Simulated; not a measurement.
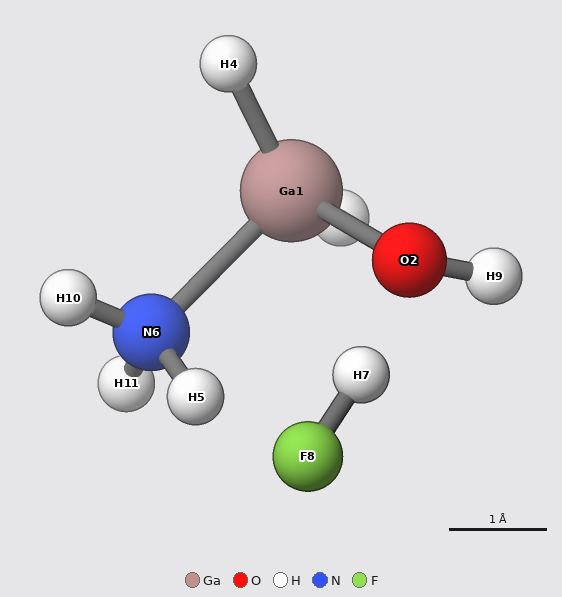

*The starting structure (ball-and-stick view, seen at a tilt; atoms are numbered from 1 in the order of the input). Sticks mark near contacts.*

Bond lengths as drawn: F–H 1.04 Å, Ga–H 1.58 Å, Ga–N 2.10 Å, Ga–O 1.92 Å, H–N 1.03 to 1.06 Å and H–O 0.97 Å.

**GaNH7OF: molecular dynamics (part 1 of 3)**

- system: GaNH7OF
- method: RKS PBE/def2-SVP

It belongs to a series of runs on one base structure; here: dynamics from the highest image of the converged band. Figures and captions count atoms from 1; the log counts them from 0 in places.

### Input file
```yaml
crystal:
  periodic: [false, false, false]
  atoms:
    - { symbol: Ga, position_ang: [-0.571451, 0.639395, -0.933519] }
    - { symbol: O, position_ang: [1.2961, 0.845319, -0.539524] }
    - { symbol: H, position_ang: [-0.768362, -0.288649, -2.200514] }
    - { symbol: H, position_ang: [-1.351023, 1.96187, -0.575068] }
    - { symbol: H, position_ang: [0.032339, -0.776609, 1.135102] }
    - { symbol: "N", position_ang: [-0.928856, -0.619901, 0.711024] }
    - { symbol: H, position_ang: [1.633558, 0.021779, 0.520887] }
    - { symbol: F, position_ang: [1.658899, -0.658192, 1.305019] }
    - { symbol: H, position_ang: [1.855732, 0.616643, -1.303855] }
    - { symbol: H, position_ang: [-1.538828, -0.20609, 1.427315] }
    - { symbol: H, position_ang: [-1.318107, -1.535568, 0.453034] }
basis:
  gaussian: { orbitals: def2-SVP }
hamiltonian:
  xc: pbe
md:
  timestep: 0.5
  n_steps: 200
  ensemble: nve
  temperature: 300.0
  initial_velocities: maxwell_boltzmann
  seed: 4037
```

Run as:
```bash
dft run input.yaml --threads 2 --pin off --max-ram 3072MiB --backend cpu --events-out ev --progress --plain --runs-dir out
```

### What the program printed
```
Engine: dft, x86_64-unknown-linux-gnu
Functional definition: PBE
  parameter kappa = 0.804
  parameter beta = 0.06672455060314922
  exchange = pbe_x(kappa = kappa, mu = beta*pi^2/3)
  correlation = pbe_c(beta = beta)
1224 factors; their error is unknown
mean field evaluation 1: about -58710.1594 eV, gradient 8.2e1 eV
mean field evaluation 2: about -58671.6416 eV, gradient 1.6e2 eV
mean field evaluation 4: about -58721.3485 eV, gradient 1.2e1 eV
mean field evaluation 8: about -58721.5912 eV, gradient 2.2e-1 eV
mean field evaluation 16: about -58721.5378 eV, gradient 1.2e-4 eV
mean field -58721.53780807 eV, -2157.9767115586 hartree, gradient 4.3e-5 eV, S^2 0.000000; 0 other end points of the search recorded, 0 dependent functions left out
the calculation of the forces begins
reference -58721.53784783 eV, -2157.9767130196 hartree; 31, 31 occupied and 78, 78 virtual orbitals, 1224 factors
md step     0: t =     0.00 fs  T =   300.0 K  F+E_penalty+E_count = -58721.53780807 eV  E_kin = 0.349002 eV  conserved = -58721.18880607 eV  (28 SCF iters)
these checks for a lower state are left out or cut short: starts, cluster_reference, orbital_swaps, neighbouring_geometries, increment
1224 factors; their error is unknown
mean field -58721.53328486 eV, -2157.9765453338 hartree, gradient 2.4e-5 eV, S^2 0.000000; 0 other end points of the search recorded, 0 dependent functions left out
the calculation of the forces begins
reference -58721.53332453 eV, -2157.9765467918 hartree; 31, 31 occupied and 78, 78 virtual orbitals, 1224 factors
md step     1: t =     0.50 fs  T =   296.2 K  F+E_penalty+E_count = -58721.53328486 eV  E_kin = 0.344550 eV  conserved = -58721.18873497 eV  (30 SCF iters)
[... from here on the SCF iterations and repeated set-up lines of each step are left out, up to the last step ...]
md step     2: t =     1.00 fs  T =   285.7 K  F+E_penalty+E_count = -58721.52097118 eV  E_kin = 0.332421 eV  conserved = -58721.18855007 eV  (31 SCF iters)
md step     3: t =     1.50 fs  T =   271.1 K  F+E_penalty+E_count = -58721.50371034 eV  E_kin = 0.315396 eV  conserved = -58721.18831425 eV  (30 SCF iters)
md step     4: t =     2.00 fs  T =   255.3 K  F+E_penalty+E_count = -58721.48513783 eV  E_kin = 0.297024 eV  conserved = -58721.18811382 eV  (29 SCF iters)
md step     5: t =     2.50 fs  T =   241.0 K  F+E_penalty+E_count = -58721.46837257 eV  E_kin = 0.280359 eV  conserved = -58721.18801405 eV  (30 SCF iters)
md step     6: t =     3.00 fs  T =   229.5 K  F+E_penalty+E_count = -58721.45501941 eV  E_kin = 0.266991 eV  conserved = -58721.18802808 eV  (29 SCF iters)
md step     7: t =     3.50 fs  T =   220.8 K  F+E_penalty+E_count = -58721.44495619 eV  E_kin = 0.256839 eV  conserved = -58721.18811708 eV  (30 SCF iters)
md step     8: t =     4.00 fs  T =   213.8 K  F+E_penalty+E_count = -58721.43690504 eV  E_kin = 0.248684 eV  conserved = -58721.18822064 eV  (30 SCF iters)
md step     9: t =     4.50 fs  T =   207.2 K  F+E_penalty+E_count = -58721.42935103 eV  E_kin = 0.241064 eV  conserved = -58721.18828687 eV  (30 SCF iters)
md step    10: t =     5.00 fs  T =   200.3 K  F+E_penalty+E_count = -58721.42130635 eV  E_kin = 0.233008 eV  conserved = -58721.18829872 eV  (30 SCF iters)
md step    11: t =     5.50 fs  T =   192.8 K  F+E_penalty+E_count = -58721.41259703 eV  E_kin = 0.224330 eV  conserved = -58721.18826738 eV  (30 SCF iters)
md step    12: t =     6.00 fs  T =   185.2 K  F+E_penalty+E_count = -58721.40369673 eV  E_kin = 0.215476 eV  conserved = -58721.18822113 eV  (30 SCF iters)
md step    13: t =     6.50 fs  T =   178.0 K  F+E_penalty+E_count = -58721.39529484 eV  E_kin = 0.207107 eV  conserved = -58721.18818767 eV  (30 SCF iters)
md step    14: t =     7.00 fs  T =   171.6 K  F+E_penalty+E_count = -58721.38785363 eV  E_kin = 0.199666 eV  conserved = -58721.18818752 eV  (29 SCF iters)
md step    15: t =     7.50 fs  T =   166.0 K  F+E_penalty+E_count = -58721.38132143 eV  E_kin = 0.193101 eV  conserved = -58721.18822037 eV  (30 SCF iters)
md step    16: t =     8.00 fs  T =   160.6 K  F+E_penalty+E_count = -58721.37512594 eV  E_kin = 0.186855 eV  conserved = -58721.18827088 eV  (31 SCF iters)
md step    17: t =     8.50 fs  T =   154.8 K  F+E_penalty+E_count = -58721.36842700 eV  E_kin = 0.180115 eV  conserved = -58721.18831168 eV  (31 SCF iters)
md step    18: t =     9.00 fs  T =   148.0 K  F+E_penalty+E_count = -58721.36054357 eV  E_kin = 0.172227 eV  conserved = -58721.18831702 eV  (28 SCF iters)
md step    19: t =     9.50 fs  T =   140.2 K  F+E_penalty+E_count = -58721.35135366 eV  E_kin = 0.163074 eV  conserved = -58721.18827931 eV  (30 SCF iters)
md step    20: t =    10.00 fs  T =   131.7 K  F+E_penalty+E_count = -58721.34142468 eV  E_kin = 0.153211 eV  conserved = -58721.18821350 eV  (30 SCF iters)
md step    21: t =    10.50 fs  T =   123.4 K  F+E_penalty+E_count = -58721.33175304 eV  E_kin = 0.143595 eV  conserved = -58721.18815756 eV  (30 SCF iters)
md step    22: t =    11.00 fs  T =   116.1 K  F+E_penalty+E_count = -58721.32320024 eV  E_kin = 0.135056 eV  conserved = -58721.18814409 eV  (30 SCF iters)
md step    23: t =    11.50 fs  T =   109.9 K  F+E_penalty+E_count = -58721.31600839 eV  E_kin = 0.127833 eV  conserved = -58721.18817519 eV  (30 SCF iters)
md step    24: t =    12.00 fs  T =   104.5 K  F+E_penalty+E_count = -58721.30976299 eV  E_kin = 0.121544 eV  conserved = -58721.18821910 eV  (30 SCF iters)
md step    25: t =    12.50 fs  T =    99.4 K  F+E_penalty+E_count = -58721.30385072 eV  E_kin = 0.115615 eV  conserved = -58721.18823524 eV  (30 SCF iters)
md step    26: t =    13.00 fs  T =    94.4 K  F+E_penalty+E_count = -58721.29805631 eV  E_kin = 0.109851 eV  conserved = -58721.18820532 eV  (30 SCF iters)
md step    27: t =    13.50 fs  T =    90.0 K  F+E_penalty+E_count = -58721.29283707 eV  E_kin = 0.104691 eV  conserved = -58721.18814609 eV  (30 SCF iters)
md step    28: t =    14.00 fs  T =    86.8 K  F+E_penalty+E_count = -58721.28908352 eV  E_kin = 0.100989 eV  conserved = -58721.18809495 eV  (30 SCF iters)
md step    29: t =    14.50 fs  T =    85.5 K  F+E_penalty+E_count = -58721.28756648 eV  E_kin = 0.099483 eV  conserved = -58721.18808363 eV  (30 SCF iters)
md step    30: t =    15.00 fs  T =    86.2 K  F+E_penalty+E_count = -58721.28845551 eV  E_kin = 0.100335 eV  conserved = -58721.18812017 eV  (30 SCF iters)
md step    31: t =    15.50 fs  T =    88.5 K  F+E_penalty+E_count = -58721.29118028 eV  E_kin = 0.102990 eV  conserved = -58721.18819036 eV  (29 SCF iters)
md step    32: t =    16.00 fs  T =    91.4 K  F+E_penalty+E_count = -58721.29463904 eV  E_kin = 0.106370 eV  conserved = -58721.18826889 eV  (30 SCF iters)
md step    33: t =    16.50 fs  T =    93.9 K  F+E_penalty+E_count = -58721.29758174 eV  E_kin = 0.109249 eV  conserved = -58721.18833308 eV  (29 SCF iters)
md step    34: t =    17.00 fs  T =    95.1 K  F+E_penalty+E_count = -58721.29897771 eV  E_kin = 0.110612 eV  conserved = -58721.18836552 eV  (30 SCF iters)
md step    35: t =    17.50 fs  T =    94.5 K  F+E_penalty+E_count = -58721.29829751 eV  E_kin = 0.109940 eV  conserved = -58721.18835732 eV  (30 SCF iters)
md step    36: t =    18.00 fs  T =    92.3 K  F+E_penalty+E_count = -58721.29569033 eV  E_kin = 0.107388 eV  conserved = -58721.18830273 eV  (30 SCF iters)
md step    37: t =    18.50 fs  T =    89.3 K  F+E_penalty+E_count = -58721.29205230 eV  E_kin = 0.103843 eV  conserved = -58721.18820978 eV  (28 SCF iters)
md step    38: t =    19.00 fs  T =    86.6 K  F+E_penalty+E_count = -58721.28887178 eV  E_kin = 0.100765 eV  conserved = -58721.18810662 eV  (30 SCF iters)
md step    39: t =    19.50 fs  T =    85.7 K  F+E_penalty+E_count = -58721.28776757 eV  E_kin = 0.099731 eV  conserved = -58721.18803661 eV  (31 SCF iters)
md step    40: t =    20.00 fs  T =    87.5 K  F+E_penalty+E_count = -58721.28981323 eV  E_kin = 0.101777 eV  conserved = -58721.18803661 eV  (30 SCF iters)
md step    41: t =    20.50 fs  T =    91.9 K  F+E_penalty+E_count = -58721.29498340 eV  E_kin = 0.106872 eV  conserved = -58721.18811119 eV  (30 SCF iters)
md step    42: t =    21.00 fs  T =    97.9 K  F+E_penalty+E_count = -58721.30210086 eV  E_kin = 0.113877 eV  conserved = -58721.18822430 eV  (30 SCF iters)
md step    43: t =    21.50 fs  T =   104.1 K  F+E_penalty+E_count = -58721.30938982 eV  E_kin = 0.121068 eV  conserved = -58721.18832182 eV  (29 SCF iters)
md step    44: t =    22.00 fs  T =   109.1 K  F+E_penalty+E_count = -58721.31532949 eV  E_kin = 0.126973 eV  conserved = -58721.18835662 eV  (29 SCF iters)
md step    45: t =    22.50 fs  T =   112.6 K  F+E_penalty+E_count = -58721.31936311 eV  E_kin = 0.131047 eV  conserved = -58721.18831614 eV  (30 SCF iters)
md step    46: t =    23.00 fs  T =   115.1 K  F+E_penalty+E_count = -58721.32211567 eV  E_kin = 0.133896 eV  conserved = -58721.18822015 eV  (29 SCF iters)
md step    47: t =    23.50 fs  T =   117.7 K  F+E_penalty+E_count = -58721.32508892 eV  E_kin = 0.136979 eV  conserved = -58721.18810990 eV  (30 SCF iters)
md step    48: t =    24.00 fs  T =   122.0 K  F+E_penalty+E_count = -58721.32999831 eV  E_kin = 0.141962 eV  conserved = -58721.18803610 eV  (30 SCF iters)
md step    49: t =    24.50 fs  T =   128.9 K  F+E_penalty+E_count = -58721.33799730 eV  E_kin = 0.149962 eV  conserved = -58721.18803563 eV  (30 SCF iters)
md step    50: t =    25.00 fs  T =   138.4 K  F+E_penalty+E_count = -58721.34908579 eV  E_kin = 0.160965 eV  conserved = -58721.18812039 eV  (30 SCF iters)
md step    51: t =    25.50 fs  T =   149.3 K  F+E_penalty+E_count = -58721.36191980 eV  E_kin = 0.173650 eV  conserved = -58721.18827014 eV  (30 SCF iters)
md step    52: t =    26.00 fs  T =   159.6 K  F+E_penalty+E_count = -58721.37413207 eV  E_kin = 0.185695 eV  conserved = -58721.18843688 eV  (30 SCF iters)
md step    53: t =    26.50 fs  T =   167.2 K  F+E_penalty+E_count = -58721.38308702 eV  E_kin = 0.194526 eV  conserved = -58721.18856082 eV  (29 SCF iters)
md step    54: t =    27.00 fs  T =   170.4 K  F+E_penalty+E_count = -58721.38681304 eV  E_kin = 0.198219 eV  conserved = -58721.18859399 eV  (30 SCF iters)
md step    55: t =    27.50 fs  T =   168.7 K  F+E_penalty+E_count = -58721.38474910 eV  E_kin = 0.196226 eV  conserved = -58721.18852311 eV  (29 SCF iters)
md step    56: t =    28.00 fs  T =   163.0 K  F+E_penalty+E_count = -58721.37796255 eV  E_kin = 0.189588 eV  conserved = -58721.18837434 eV  (28 SCF iters)
md step    57: t =    28.50 fs  T =   155.2 K  F+E_penalty+E_count = -58721.36871310 eV  E_kin = 0.180503 eV  conserved = -58721.18821009 eV  (30 SCF iters)
md step    58: t =    29.00 fs  T =   147.4 K  F+E_penalty+E_count = -58721.35952032 eV  E_kin = 0.171429 eV  conserved = -58721.18809138 eV  (30 SCF iters)
md step    59: t =    29.50 fs  T =   141.1 K  F+E_penalty+E_count = -58721.35223656 eV  E_kin = 0.164189 eV  conserved = -58721.18804732 eV  (30 SCF iters)
md step    60: t =    30.00 fs  T =   137.1 K  F+E_penalty+E_count = -58721.34759820 eV  E_kin = 0.159534 eV  conserved = -58721.18806390 eV  (30 SCF iters)
md step    61: t =    30.50 fs  T =   135.2 K  F+E_penalty+E_count = -58721.34540857 eV  E_kin = 0.157303 eV  conserved = -58721.18810536 eV  (30 SCF iters)
md step    62: t =    31.00 fs  T =   134.9 K  F+E_penalty+E_count = -58721.34507315 eV  E_kin = 0.156933 eV  conserved = -58721.18814054 eV  (28 SCF iters)
md step    63: t =    31.50 fs  T =   135.7 K  F+E_penalty+E_count = -58721.34607875 eV  E_kin = 0.157921 eV  conserved = -58721.18815823 eV  (30 SCF iters)
md step    64: t =    32.00 fs  T =   137.6 K  F+E_penalty+E_count = -58721.34818147 eV  E_kin = 0.160018 eV  conserved = -58721.18816315 eV  (30 SCF iters)
md step    65: t =    32.50 fs  T =   140.3 K  F+E_penalty+E_count = -58721.35134324 eV  E_kin = 0.163178 eV  conserved = -58721.18816513 eV  (30 SCF iters)
md step    66: t =    33.00 fs  T =   143.9 K  F+E_penalty+E_count = -58721.35558131 eV  E_kin = 0.167411 eV  conserved = -58721.18817012 eV  (30 SCF iters)
md step    67: t =    33.50 fs  T =   148.4 K  F+E_penalty+E_count = -58721.36085899 eV  E_kin = 0.172679 eV  conserved = -58721.18817996 eV  (30 SCF iters)
md step    68: t =    34.00 fs  T =   153.7 K  F+E_penalty+E_count = -58721.36703483 eV  E_kin = 0.178840 eV  conserved = -58721.18819491 eV  (30 SCF iters)
md step    69: t =    34.50 fs  T =   159.6 K  F+E_penalty+E_count = -58721.37383712 eV  E_kin = 0.185618 eV  conserved = -58721.18821953 eV  (30 SCF iters)
md step    70: t =    35.00 fs  T =   165.5 K  F+E_penalty+E_count = -58721.38083178 eV  E_kin = 0.192580 eV  conserved = -58721.18825187 eV  (30 SCF iters)
md step    71: t =    35.50 fs  T =   171.2 K  F+E_penalty+E_count = -58721.38745839 eV  E_kin = 0.199176 eV  conserved = -58721.18828222 eV  (30 SCF iters)
md step    72: t =    36.00 fs  T =   176.1 K  F+E_penalty+E_count = -58721.39318716 eV  E_kin = 0.204893 eV  conserved = -58721.18829453 eV  (30 SCF iters)
md step    73: t =    36.50 fs  T =   180.1 K  F+E_penalty+E_count = -58721.39776949 eV  E_kin = 0.209493 eV  conserved = -58721.18827692 eV  (30 SCF iters)
md step    74: t =    37.00 fs  T =   183.2 K  F+E_penalty+E_count = -58721.40140939 eV  E_kin = 0.213173 eV  conserved = -58721.18823634 eV  (30 SCF iters)
md step    75: t =    37.50 fs  T =   186.1 K  F+E_penalty+E_count = -58721.40465405 eV  E_kin = 0.216454 eV  conserved = -58721.18819977 eV  (28 SCF iters)
md step    76: t =    38.00 fs  T =   188.9 K  F+E_penalty+E_count = -58721.40800319 eV  E_kin = 0.219809 eV  conserved = -58721.18819425 eV  (30 SCF iters)
md step    77: t =    38.50 fs  T =   191.9 K  F+E_penalty+E_count = -58721.41152075 eV  E_kin = 0.223297 eV  conserved = -58721.18822421 eV  (30 SCF iters)
md step    78: t =    39.00 fs  T =   194.7 K  F+E_penalty+E_count = -58721.41478197 eV  E_kin = 0.226517 eV  conserved = -58721.18826528 eV  (29 SCF iters)
md step    79: t =    39.50 fs  T =   196.8 K  F+E_penalty+E_count = -58721.41722790 eV  E_kin = 0.228943 eV  conserved = -58721.18828495 eV  (30 SCF iters)
md step    80: t =    40.00 fs  T =   198.0 K  F+E_penalty+E_count = -58721.41864800 eV  E_kin = 0.230382 eV  conserved = -58721.18826552 eV  (31 SCF iters)
md step    81: t =    40.50 fs  T =   198.8 K  F+E_penalty+E_count = -58721.41943749 eV  E_kin = 0.231223 eV  conserved = -58721.18821487 eV  (30 SCF iters)
md step    82: t =    41.00 fs  T =   199.7 K  F+E_penalty+E_count = -58721.42046678 eV  E_kin = 0.232307 eV  conserved = -58721.18815955 eV  (30 SCF iters)
md step    83: t =    41.50 fs  T =   201.6 K  F+E_penalty+E_count = -58721.42266126 eV  E_kin = 0.234530 eV  conserved = -58721.18813098 eV  (31 SCF iters)
md step    84: t =    42.00 fs  T =   204.9 K  F+E_penalty+E_count = -58721.42651153 eV  E_kin = 0.238361 eV  conserved = -58721.18815072 eV  (31 SCF iters)
md step    85: t =    42.50 fs  T =   209.3 K  F+E_penalty+E_count = -58721.43172373 eV  E_kin = 0.243499 eV  conserved = -58721.18822473 eV  (31 SCF iters)
md step    86: t =    43.00 fs  T =   213.9 K  F+E_penalty+E_count = -58721.43712683 eV  E_kin = 0.248786 eV  conserved = -58721.18834042 eV  (31 SCF iters)
md step    87: t =    43.50 fs  T =   217.0 K  F+E_penalty+E_count = -58721.44088399 eV  E_kin = 0.252417 eV  conserved = -58721.18846665 eV  (31 SCF iters)
md step    88: t =    44.00 fs  T =   217.0 K  F+E_penalty+E_count = -58721.44099424 eV  E_kin = 0.252434 eV  conserved = -58721.18855997 eV  (31 SCF iters)
```

The PBE/def2-SVP dynamics run behind this (11 atoms in its input) took 4.9 min of wall time on 2 threads of AMD EPYC 7B13 (Zen 3), with a peak memory of 0.17 GiB. The host was shared, and the program was a development build.
